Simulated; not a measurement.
# Liquid Zn₂₃Cd₁₅S₃₈ at 1800 K: density of states

Liquid Zn₂₃Cd₁₅S₃₈ at 1800 K. The cell, 76 atoms, is a snapshot of molecular dynamics with a classical force field. Calculated with the PBE functional (a plane-wave cutoff of 420 eV and the Γ point alone). The curves show what each element contributes.

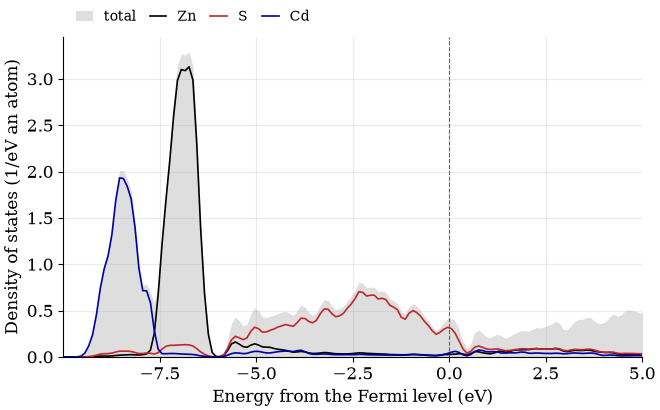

There is no gap: within half an eV of the Fermi level the cell has 0.31 states per eV and atom on average, mostly S p (about 80 %).

Cost of the run (SCF and DOS, PBE, Zn23Cd15S38, 76 atoms, k-mesh 1×1×1, cutoff 420 eV): 49 s of wall time on 4 threads of Arm Neoverse V2, shared host.
